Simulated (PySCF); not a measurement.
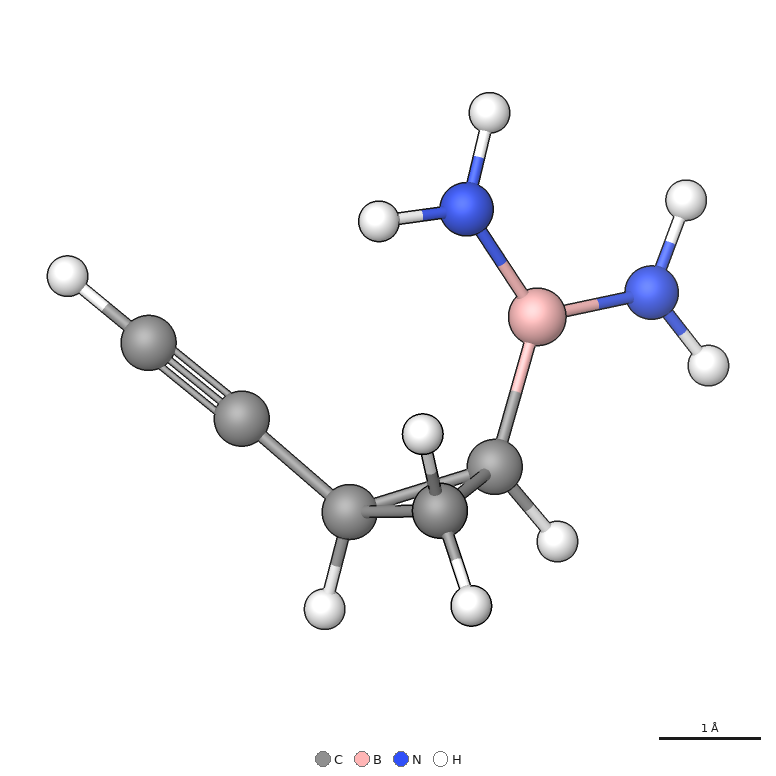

Ball-and-stick drawing of a structure. Multiple sticks mark multiple bonds (one Kekulé form).

The geometry was computed by an optimisation with GFN2-xTB. No frequency run is at hand to confirm it as a minimum.

Question: Count the atoms of each element.

Answer: C5H9BN2, 17 atoms: 5 carbon, 9 hydrogen, 1 boron and 2 nitrogen.

Question: Give the symmetry (Schoenflies symbol).

Answer: C1.

Question: Name some functional groups or characteristic bonds that it holds.

Answer: Among them: alkyne.

The parts below concern this one geometry. Atoms keep their numbers from picture to picture.

### Electronic properties

No frequency run is at hand to confirm it as a minimum. Properties computed with B3LYP/pcJ-1, gas phase (PySCF 2.14.0).

Predict the main results.

- dipole moment: 1.47 D
- HOMO energy (Kohn–Sham orbital): −6.35 eV
- LUMO energy (Kohn–Sham orbital): 0.75 eV
- HOMO–LUMO gap: 7.10 eV

### Spin–spin coupling

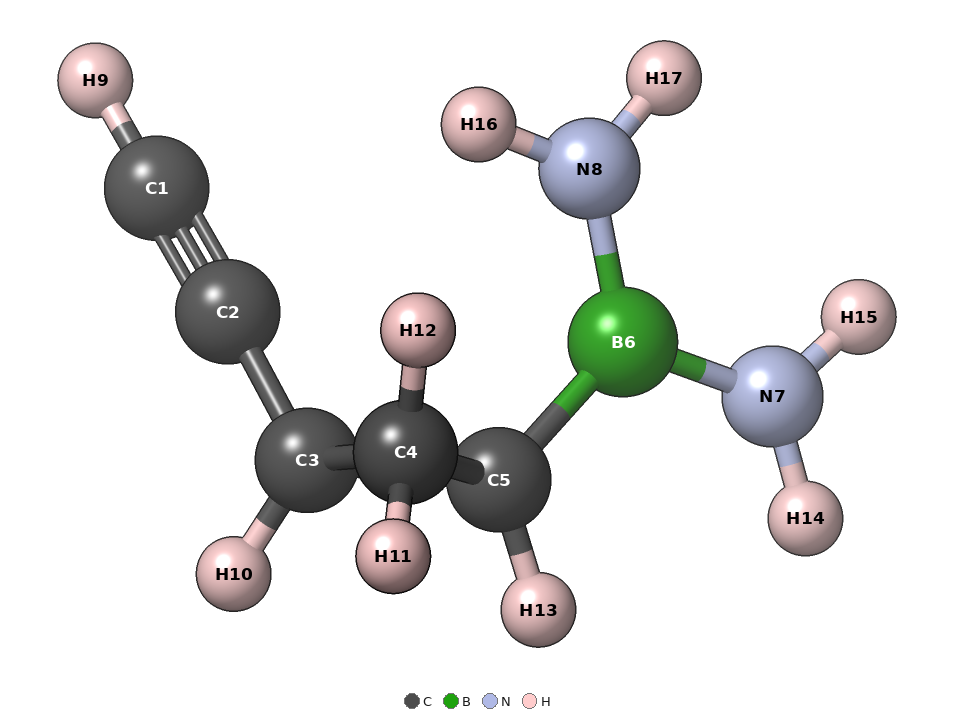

No frequency run is at hand to confirm it as a minimum. Method: B3LYP/pcJ-1 indirect spin-spin coupling, non-relativistic, gas phase (PySCF 2.14.0). Isotopes: 11B, 13C, 1H, 15N.

Give the spin–spin coupling constants of these pairs, with the number of bonds between them: B6/N8, N7/H15, C5/N8, B6/H15, N7/N8, C4/N7, B6/H11, B6/H12, B6/H10, N7/H13, N8/H15.

```csv
pair,bonds apart,J (Hz)
"B6, N8",1,−35.4
"N7, H15",1,−84.0
"C5, N8",2,−3.0
"B6, H15",2,1.0
"N7, N8",2,1.8
"C4, N7",3,−0.5
"B6, H11",3,3.0
"B6, H12",3,4.9
"B6, H10",3,3.0
"N7, H13",3,−1.8
"N8, H15",3,−1.5
```

### Quadrupole coupling

No frequency run is at hand to confirm it as a minimum. Electric field gradients from the ground-state density, B3LYP/pcJ-1 (PySCF 2.14.0), non-relativistic apart from any core potentials.

Give the largest field-gradient component, the quadrupole coupling constant and the asymmetry for 11B at B6 (Q = 40.59 mb), 14N at N7 (Q = 20.44 mb), 14N at N8 (Q = 20.44 mb), 2H at H9 (Q = 2.86 mb), 2H at H10 (Q = 2.86 mb).

```json
{"atom": "B6", "V_zz (a.u.)": "0.307", "e²qQ/h (MHz)": "2.93", "η": "0.12"}
{"atom": "N7", "V_zz (a.u.)": "−0.874", "e²qQ/h (MHz)": "−4.20", "η": "0.48"}
{"atom": "N8", "V_zz (a.u.)": "−0.853", "e²qQ/h (MHz)": "−4.10", "η": "0.48"}
{"atom": "H9", "V_zz (a.u.)": "0.386", "e²qQ/h (MHz)": "0.260", "η": "0.02"}
{"atom": "H10", "V_zz (a.u.)": "0.304", "e²qQ/h (MHz)": "0.205", "η": "0.11"}
```

The geometry is semi-empirical. Around B such bond lengths and angles can be off by a tenth of an ångström or more and by several degrees, and values that hang on the shape move with them.

Cost: the B3LYP/pcJ-1 indirect spin-spin coupling run behind this (17 atoms in its input) took 3 min (wall time) on one thread of Arm Neoverse N1, with a peak memory of 1.3 GiB. The host was shared, so the time is rough.
